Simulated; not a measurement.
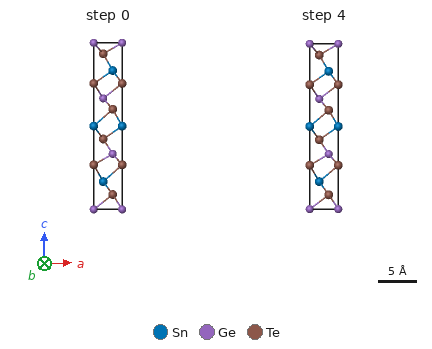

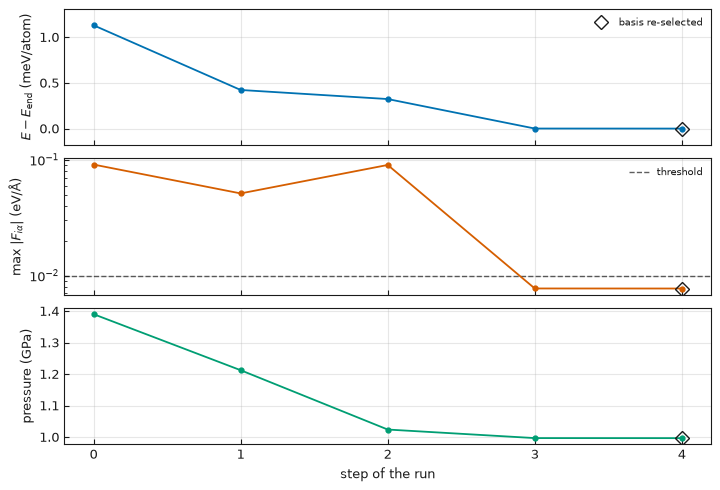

First and last geometry of a relaxation of crystalline SnGeTe2 (a generated structure, set up in R3m), with the history of the run. Style: ball-and-stick. Shown: the conventional cell (3 times the calculation's cell), along the b axis. Lengths and directions refer to the drawn axes.

These are results of DFT PBE, scalar-relativistic, plane waves, PAW, not measurements. Set-up: plane-wave cutoff 420 eV; k-point mesh 12 × 12 × 12; occupations gaussian; smearing width 0.02 eV; no spin polarisation; cell relaxed at fixed volume; force threshold 0.01 eV/Å; at most 30 steps.

**Did the run converge, and what did it change?**

It converged. A Te atom moves most relative to the cell: 0.033 Å along −c. By element the largest moves are Te 0.033 Å, Ge 0.030 Å, Sn 0.029 Å. The drawn cell changes at constant volume: a = b 4.326 → 4.342 Å (+0.4 %), c 21.932 → 21.771 Å (−0.7 %). Among the contacts that change: Sn–Te 3.336 → 3.297 Å, Ge–Te 3.174 → 3.135 Å, Sn–Te 3.021 → 3.056 Å, Ge–Te 2.884 → 2.915 Å. The space group stays R3m (No. 160). After 3 accepted moves (4 points after the start) the energy has fallen by 1.1 meV per atom. Largest force component: 0.091 eV/Å at the start, 0.0077 eV/Å at the end. Pressure: 1.39 GPa at the start and 1.00 GPa at the end. At 1 point the geometry stayed and the basis and grid were re-selected for the new cell (energy shift of less than 0.05 meV per atom at most each time).

Cost: the PBE fixed-volume relaxation behind this (4 atoms in its input) took 2.9 min (wall time) on one thread of Intel Xeon 6975P-C (Granite Rapids), with a peak memory of 0.87 GiB. Command: `dft run input.yaml --threads 1 --pin off --max-ram 3072MiB --backend cpu --events-out ev --progress --plain --runs-dir out`. The host was shared with other jobs. The program was a development build.
